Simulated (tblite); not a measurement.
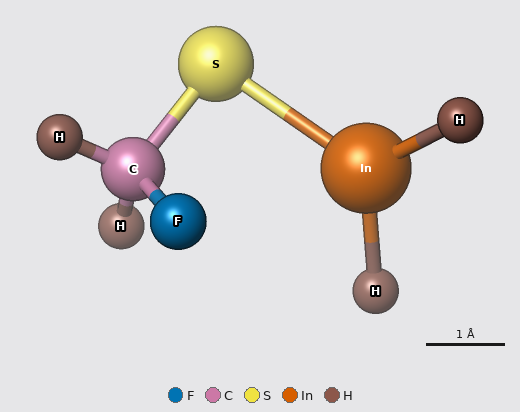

**Figure 1.** The structure as given in the input (ball-and-stick view, seen at a tilt). Sticks mark near contacts. Bond lengths as drawn: C–F 1.39 Å, C–H 1.09 Å, C–S 1.82 Å, H–In 1.72 Å and In–S 2.45 Å.

Energy and gradient calculation, with input and output: CH4FInS (charge +1)

- system: CH4FInS, charge +1, multiplicity 2
- method: GFN1-xTB, U-SCC (tblite 0.8.0)

The geometry is that of the parent species in another charge or spin state. The geometry comes from this level: GFN2-xTB.

### Input (script.py)
```python
# GFN1-xTB energy and gradient with ASE
import json
import numpy as np
from ase import Atoms
from ase.units import Bohr
from tblite.ase import TBLite
from ase.units import kJ, mol as mol_
from ase.units import Debye

atoms = Atoms(["F", "C", "S", "In", "H", "H", "H", "H"], positions=Bohr * np.array([
    [-1.623804, 1.904523, 0.782233],
    [0.979785, 2.291557, 0.717038],
    [2.646883, -0.654091, 1.301171],
    [-0.838301, -2.897328, -0.766189],
    [1.419203, 3.044424, -1.155057],
    [1.444166, 3.638346, 2.208353],
    [-1.666172, -1.951539, -3.761103],
    [-2.361761, -5.375874, 0.673555],
]))
start = atoms.get_positions()

atoms.calc = TBLite(
    method="GFN1-xTB",
    charge=1,
    multiplicity=2,
    accuracy=0.1,
    spin_polarization=1.0,
    verbosity=0,
)
print(f"Potential energy: {atoms.get_potential_energy() / (kJ / mol_):.6f} kJ/mol")
print(f"Dipole: {np.linalg.norm(atoms.get_dipole_moment()) / Debye:.4f} D")
for a, q in zip(atoms, atoms.get_charges()):
    print(f"{a.symbol}{a.index + 1} {q:+.4f}")
print("Forces (eV/angstrom):")
for a, F in zip(atoms, atoms.get_forces()):
    print(f"{a.symbol:<2} {F[0]:11.6f} {F[1]:11.6f} {F[2]:11.6f}")
json.dump(dict(energy=atoms.get_potential_energy(), forces=atoms.get_forces().tolist(), dipole=atoms.get_dipole_moment().tolist(), charges=atoms.get_charges().tolist(),
               symbols=atoms.get_chemical_symbols(), start=start.tolist(), final=atoms.positions.tolist()), open("results.json", "w"))
```

Machine: 1 thread of Intel Xeon @ 2.70GHz, 189 GiB of memory available, shared host.

Launched with:
```bash
python script.py
```

### Log
```
Potential energy: -37147.539507 kJ/mol
Dipole: 3.7565 D
F1 -0.2312
C2 +0.2585
S3 +0.0145
In4 +0.6609
H5 +0.0909
H6 +0.0975
H7 +0.0596
H8 +0.0494
Forces (eV/angstrom):
F     1.055721   -0.360933   -0.203782
C    -0.367420   -0.264678    0.523758
S    -0.224204    0.884231   -0.354042
In   -1.066730   -0.747941   -0.304648
H     0.113921   -0.009189    0.105827
H    -0.098159    0.041630   -0.043370
H     0.301710    0.016745    0.286736
H     0.285160    0.440135   -0.010479
```

### Results in brief

| quantity | value |
| --- | --- |
| outcome | converged |
| total energy | −14.148750 hartree |
| largest force | 1.338 eV/Å |
| peak memory | 0.068 GiB |

Cost: the tblite run behind this (8 atoms in its input) needed 0.35 s on one thread of Intel Xeon at 2.7 GHz. The machine was shared with other jobs.
